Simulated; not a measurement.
# Sc₃Br: single-point calculation

The run: single-point calculation of Sc₃Br (4 atoms in the cell). Method and program: DFT PBE, scalar-relativistic, plane waves, PAW, no spin polarisation.

The structure was made by swapping elements on the sites of another compound; it need not be a known phase. It belongs to a series of runs on one base structure; here: Li3N type (P6/mmm, No. 191). Figures and captions count atoms from 1; the log counts them from 0 in places.

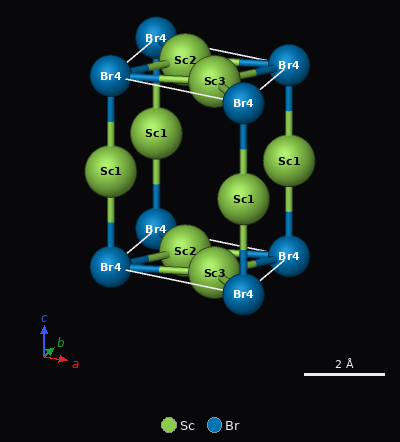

Fig. 1: The structure (ball-and-stick view of the cell of the calculation, seen slightly off an axis; atoms are numbered from 1 in the order of the input).

**The input**
```yaml
crystal:
  lattice:
    - [4.6460021753, 0.0, 0.0]
    - [-2.3230010877, 4.0235559099, 0.0]
    - [0.0, 0.0, 4.9033731754]
  atoms:
    - { symbol: Sc, position: [0.0, 0.0, 0.5] }
    - { symbol: Sc, position: [0.3333333333, 0.6666666667, 0.0] }
    - { symbol: Sc, position: [0.6666666667, 0.3333333333, 0.0] }
    - { symbol: Br, position: [0.0, 0.0, 0.0] }
basis:
  ecutwfc: 420
kpoints:
  mp_grid: { grid: [6, 6, 4] }
hamiltonian:
  xc: pbe
scf:
  occupations: { method: gaussian, width: 0.1 }
  lower_state_search: "off"
output:
  forces: true
  stress: true
  eigenvalues: true
```

Launched with:
```bash
dft run input.yaml --threads 1 --pin off --max-ram 2560MiB --backend cpu --events-out ev --progress --plain --runs-dir out
```

**Log**
```
Engine: dft, x86_64-unknown-linux-gnu
Pseudopotentials: kind: paw
Pseudopotential: Sc, paw, valence charge 11, recommended cutoff 420 eV (normal), Sc.paw
Pseudopotential: Br, paw, valence charge 7, recommended cutoff 420 eV (normal), Br.paw
Functional definition: PBE
  parameter kappa = 0.804
  parameter beta = 0.06672455060314922
  exchange = pbe_x(kappa = kappa, mu = beta*pi^2/3)
  correlation = pbe_c(beta = beta)
Crystal: 4 atoms, lattice volume = 91.661 Å³
Basis set: ecut = 420 eV, 1799 PW (Γ), exchange–correlation on 64×64×72 points (8 copies of the dense FFT grid, shifted against one another)
Bands: 24, of which v1, the nominal top of the filled ones, is band 20 counted from 1 (19 counted from 0)
Symmetry: 24 space group operations
Space group: P6/mmm (ITA 191), of the structure as read, at distance tolerance 4.5e-5 Å
k-points: 21 of 144
Non-local potential: Sc, projectors of the file, l = 0: 3, l = 1: 2, l = 2: 3, l = 3: 1
Non-local potential: Br, projectors of the file, l = 0: 2, l = 1: 2, l = 2: 2
PAW form: soft (Blöchl's): semilocal exchange-correlation on the pseudo side does not see the compensation charge
PAW one-centre angular grid: Sc, 590 points (default); XC on 64 Gauss nodes
PAW one-centre angular grid: Br, 110 points (default); XC on 64 Gauss nodes
Initial density: superposition of atomic densities (neutral atoms: chi_scale 0, normalization atom), corrected by the library's trained network
Initial wavefunctions: pseudopotential atomic-orbital guess
Functional: x = pbe(κ = 0.804, μ = 0.2195149727645171), c = pbe(β = 0.06672455060314922)
SCF iter   1: F=—  HF=-9188.886785 eV  |F-HF|=—  |Δ(HF+E_count)|=         —  Δρ=1.23e-2  dr2=3.92e-1  ethr=1.77e-3  ⟨swp⟩=6.0  Hψ=2299  notcnv=0
preconditioner: auto → Kerker (q_TF=auto, 2.376 Å⁻¹)  [metal: Δε(μ)=0.064 eV  Ē_g=4.570 eV  σ=0.100 eV  W_gap=0.35  n_scr=20 (ndim 8)  ℏωp=14.5 eV  f_vac=0.000  D(μ)=3.33/eV (n_scr^D=22)]
SCF iter   2: F=—  HF=-9188.851535 eV  |F-HF|=—  |Δ(HF+E_count)|=   3.53e-2  Δρ=3.96e-3  dr2=4.10e-2  ethr=9.80e-4  ⟨swp⟩=1.9  Hψ=727  notcnv=0
SCF iter   3: F=—  HF=-9188.848690 eV  |F-HF|=—  |Δ(HF+E_count)|=   2.84e-3  Δρ=1.33e-3  dr2=1.86e-3  ethr=1.03e-4  ⟨swp⟩=2.0  Hψ=566  notcnv=0
SCF iter   4: F=—  HF=-9188.848846 eV  |F-HF|=—  |Δ(HF+E_count)|=   1.56e-4  Δρ=2.62e-4  dr2=1.02e-4  ethr=4.65e-6  ⟨swp⟩=2.2  Hψ=728  notcnv=0
SCF iter   5: F=—  HF=-9188.848851 eV  |F-HF|=—  |Δ(HF+E_count)|=   5.19e-6  Δρ=8.14e-5  dr2=1.10e-5  ethr=2.55e-7  ⟨swp⟩=2.0  Hψ=646  notcnv=0
SCF iter   6: F=—  HF=-9188.848744 eV  |F-HF|=—  |Δ(HF+E_count)|=   1.07e-4  Δρ=1.87e-5  dr2=4.11e-7  ethr=2.76e-8  ⟨swp⟩=2.0  Hψ=660  notcnv=0
SCF iter   7: F=-9188.848744 eV  HF=-9188.848744 eV  |F-HF|=5.31e-8  |Δ(HF+E_count)|=   3.56e-8  Δρ=6.50e-6  dr2=9.98e-8  ethr=2.50e-10  ⟨swp⟩=7.1  Hψ=2257  notcnv=0
SCF 1 converged in 7 iterations: F = -9188.848744 eV  dr2 = 9.98e-8
  greatest PAW one-centre occupation: 0.998 electrons in one spin orbital (limit 2), on the Sc atom at site 0 (counted from 0), in its partial waves of l = 0
SCF converged after 7 iterations
Free energy (F): -9188.848744 eV
Harris-Foulkes:  -9188.848744 eV  (|F-HF|=5.31e-8)
Internal energy: -9188.829720 eV  (E = F + TS)
E sigma→0 (E₀):  -9188.839232 eV
Entropy (-TS):   -0.019024 eV (-4.756 meV/atom)
Fermi energy:    9.957339 eV
--- Per-component energies (eV) ---
  E_band       = -494.402413
  E_kinetic    = 932.554887
  E_local      = -3091.671149  (includes V_loc(G=0)·N_el)
  E_nonlocal   = 327.818096
  E_hartree    = 1100.030313
  E_xc         = -581.179954
  E_vxc        = -496.461275  (∫ρ·V_xc dr)
  E_paw        = -5117.688486  (= ΣΔE_a)
  E_vpaw       = -366.694823  (= ΣTr[D̂ρ^β])
  E_aug_tail   = 0.000031  (compensation charges beyond the density's cutoff)
  E_ewald      = -2758.693459
  E_smearing   = -0.019024  (= −TS)
  E_closure    = 0.000000  (closes the sum)
  Σ components = -9188.848744   (vs F -9188.848744, Δ=0.00e0)
--- Forces (eV/Å), atoms counted from 1 ---
  atom   1  Sc     0.00000000     0.00000000     0.00000000
  atom   2  Sc     0.00000000     0.00000000    -0.00000000
  atom   3  Sc    -0.00000000    -0.00000000     0.00000000
  atom   4  Br     0.00000000    -0.00000000     0.00000000
  max |Σ_I F_I| component: 9.25e-18 eV/Å
--- Stress (GPa, compression-positive) ---
        9.151308       0.000000       0.000000
        0.000000       9.151308      -0.000000
        0.000000      -0.000000       2.460208
  P = ⅓ Tr σ = 6.9209 GPa (69.209 kbar)
--- Band table (eV; the first three rows and the last of 21) ---
  k-point 0: bands = ["-39.8415", "-39.3749", "-39.0893", "-18.6640", "-18.4799", "-18.4799", "-18.4647", "-18.4647", "-17.9111", "-17.7162", "-17.7162", "-17.6857", "-9.2019", "2.3917", "2.3917", "3.3418", "6.8904", "10.0180", "10.0318", "10.0318", "10.4723", "10.4723", "10.6058", "10.6058"]
  k-point 1: bands = ["-39.8413", "-39.3751", "-39.0893", "-18.6836", "-18.4798", "-18.4798", "-18.4631", "-18.4631", "-17.9170", "-17.7173", "-17.7173", "-17.6863", "-9.0418", "2.3249", "2.3249", "2.5675", "7.4143", "9.9595", "9.9595", "10.2077", "10.5644", "10.5644", "10.9707", "10.9707"]
  k-point 2: bands = ["-39.8410", "-39.3753", "-39.0893", "-18.7032", "-18.4797", "-18.4797", "-18.4615", "-18.4615", "-17.9227", "-17.7185", "-17.7185", "-17.6870", "-8.8744", "1.9183", "2.2607", "2.2607", "8.2855", "9.4515", "9.7263", "9.7263", "11.0165", "11.0531", "11.0531", "11.6554"]
  k-point 20: bands = ["-39.8408", "-39.2335", "-39.2335", "-18.8256", "-18.5394", "-18.4680", "-18.4680", "-18.1068", "-18.1068", "-17.8014", "-17.8014", "-17.5660", "-8.6396", "1.9049", "2.3019", "2.3019", "9.0043", "9.0043", "9.5111", "9.5111", "9.7420", "9.7684", "11.2244", "11.2244"]
```

**Summary**

```tsv
quantity	value
outcome	converged
space group (tolerance 0.01 Å)	P6/mmm (191)
electrons treated	40
free energy	−9188.8487 eV
Fermi energy	9.957 eV
gap on the k-point mesh	none (metallic)
pressure	6.92 GPa
largest force (length of the vector)	under 0.001 eV/Å
hardware	1 thread of Intel Xeon @ 2.90GHz (Ice Lake), 192 GiB of memory available, shared host
wall time	2.8 s
peak memory	0.41 GiB
```
